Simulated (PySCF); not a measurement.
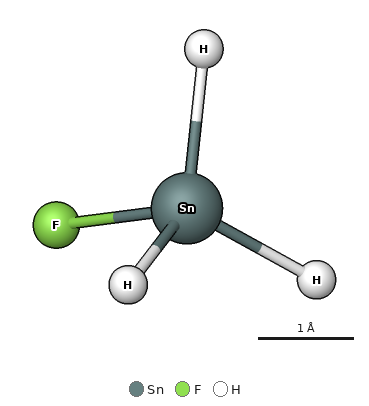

*The structure (ball-and-stick view, seen at a tilt). Sticks mark near contacts.*

# Frequency calculation, with input and output: SnH3F

- system: SnH3F
- method: RKS PBE0-D4/def2-TZVP, density fitting (PySCF 2.14.0)

The geometry comes from this level: PBE0-D4/def2-TZVP.

**The input**
```python
import json, numpy as np
from pyscf import gto, scf, dft, mp, cc
EV, BOHR = 27.211386245988, 0.529177210903
mol = gto.M(atom="""
Sn -1.046651 -0.014945 -0.255702
F 0.264752 1.295310 0.264405
H -0.323907 -0.862184 -1.541031
H -1.289902 -0.959386 1.137630
H -2.408673 0.894791 -0.713923
""", basis="def2-tzvp", ecp={"Sn": "def2-svp"}, charge=0, spin=0, max_memory=7225, verbose=0)
def mean_field(mol, dm=None):
    mf = dft.RKS(mol, xc="pbe0").density_fit()
    mf.conv_tol = 1e-9; mf.grids.level = 4
    mf.kernel(dm0=dm)
    if not mf.converged: mf = mf.newton().run(mf.mo_coeff, mf.mo_occ)
    assert mf.converged
    return mf
def d4(mol):
    from pyscf.dispersion.dftd4 import DFTD4Dispersion
    real = gto.M(atom=[(mol.atom_pure_symbol(i), mol.atom_coord(i)) for i in range(5)], unit='B', charge=mol.charge, spin=None, basis='def2-svp', verbose=0)
    r = DFTD4Dispersion(real, xc="pbe0", atm=True).get_dispersion(grad=True); return r["energy"], r["gradient"]
def energy_and_gradient(mol, dm=None):
    mf = mean_field(mol, dm); e, g = d4(mol)
    return mf, (mf.e_tot + e) * EV, (mf.nuc_grad_method().kernel()[:5] + g) * EV / BOHR
out = {}
from pyscf.hessian import thermo
mf = mean_field(mol); n = mol.natm; h = mf.Hessian().kernel(); x0 = mol.atom_coords()
for i in range(n):
    for a in range(3):
        g = []
        for s in (1, -1):
            x = x0.copy(); x[i, a] += s * 0.005; g.append(d4(mol.set_geom_(x, unit='B', inplace=False))[1])
        h[i, :, a, :] += (g[0] - g[1]) / 0.01
for i in range(n): h[i, i] -= h[i].sum(0)  # translational sum rule: the analytic Hessian lacks the grid's response
w = thermo.harmonic_analysis(mol, h, imaginary_freq=False)['freq_wavenumber']; r = w[w > 0] * 1.239842e-4; T = [298.15, 498.15, 698.15, 898.15]
print("Vibrations: " + " ".join(f"{a:.2f}" for a in w) + f" cm⁻¹, zero-point energy {r.sum() / 2:.6f} eV")
A = [r.sum() / 2 + 8.617333e-5 * t * np.log(1 - np.exp(-r / 8.617333e-5 / t)).sum() for t in T]
out.update(energy=(mf.e_tot + d4(mol)[0]) * EV, converged=True, hessian=(h.transpose(0, 2, 1, 3).reshape(3 * n, -1) * EV / BOHR**2).round(5).tolist(), temperatures=T, free_energy=A)
out['s2'] = mf.spin_square()[0]; out['nelec'] = mol.nelec
print(f"Total energy {out['energy']:.6f} eV, <S^2> {out['s2']:.4f}")
json.dump(out, open("out.json", "w"), default=float)
```

Launched with:
```bash
OMP_NUM_THREADS=4 python run.py
```

**Output**
```
Vibrations: 506.26 506.31 611.79 698.71 698.81 711.77 1970.53 1978.96 1979.28 cm⁻¹, zero-point energy 0.598993 eV
Total energy -8596.135428 eV, <S^2> 0.0000
```

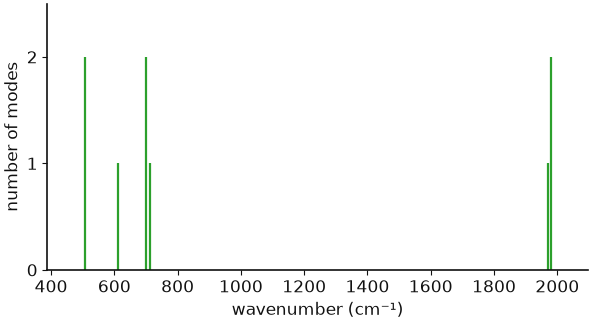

*Harmonic vibrational wavenumbers from the force constants; neighbouring modes closer than 7 cm⁻¹ are counted in one stick.*

9 modes from 506 to 1979 cm⁻¹, none imaginary.

**Summary**

```csv
quantity,value
outcome,converged
total energy,−8596.1354 eV
hardware,"4 threads of INTEL XEON PLATINUM @ 2.10GHz, 23 GiB of memory available, shared host"
wall time,32 s (CPU time 1.7 min)
peak memory,1.4 GiB
```

Hardware used: 4 threads of Intel Xeon Platinum 8581C. The machine was shared with other jobs.
